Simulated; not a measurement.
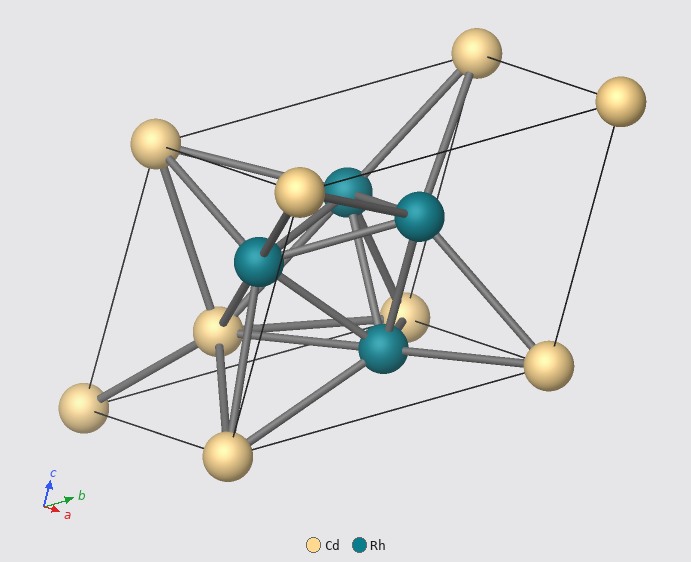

The image is a ball-and-stick drawing of a crystal, viewed slightly off an axis. The wireframe shows the simulation cell.

```yaml
crystal:
  lattice:
    - [0.00000, 3.67528, 3.67528]
    - [3.67528, 0.00000, 3.67528]
    - [3.67528, 3.67528, 0.00000]
  atoms:
    - { symbol: Cd, position: [0.00000, 0.00000, 0.00000] }
    - { symbol: Cd, position: [0.25000, 0.25000, 0.25000] }
    - { symbol: Rh, position: [0.62500, 0.62500, 0.62500] }
    - { symbol: Rh, position: [0.12500, 0.62500, 0.62500] }
    - { symbol: Rh, position: [0.62500, 0.62500, 0.12500] }
    - { symbol: Rh, position: [0.62500, 0.12500, 0.62500] }
```

Electronic-structure method: DFT, PAW plane waves, LDA, spin-orbit. Parameters: plane waves up to 420 eV, a 6×6×6 sampling of the Brillouin zone, Methfessel-Paxton smearing of 0.012 eV, spinor wavefunctions. The pressure of the cell is -11 GPa.

Question: What charge does Bader's analysis assign to each element?

Answer: Cd +0.49 e; Rh -0.25 e.

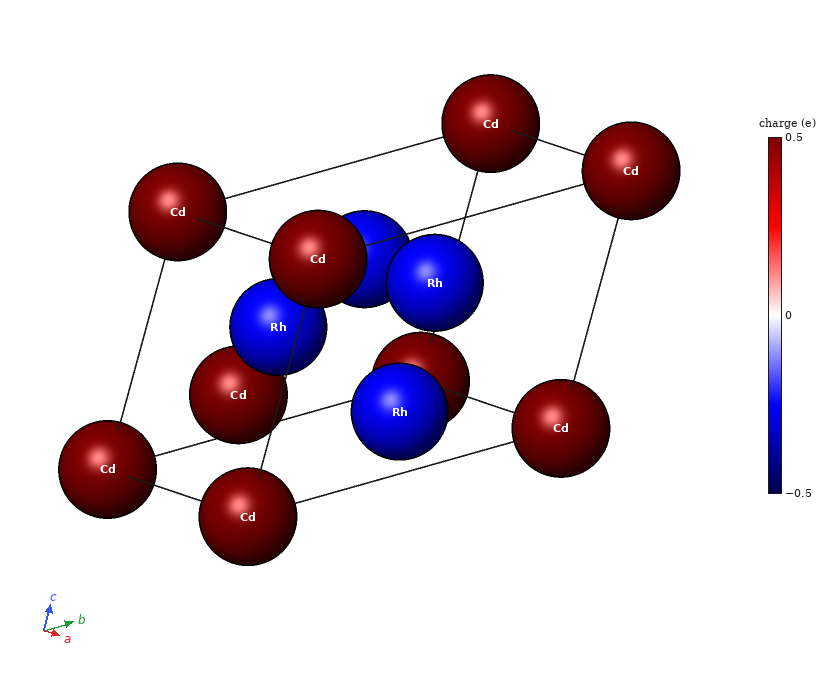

The atoms coloured by those charges.

Note that this is a generated cell, made by putting these elements into a known structure type (the compound may or may not exist in this form), and that it hasn't been relaxed. It was the input of a calculation with the program.

At this level of theory the cell isn't at rest (stretched, at -11 GPa), so its distances can differ from those at equilibrium, the more so the softer the solid.

The run behind this (6 atoms in its input) took 28 min of wall time on 2 threads (processor not recorded). The program was a development build.
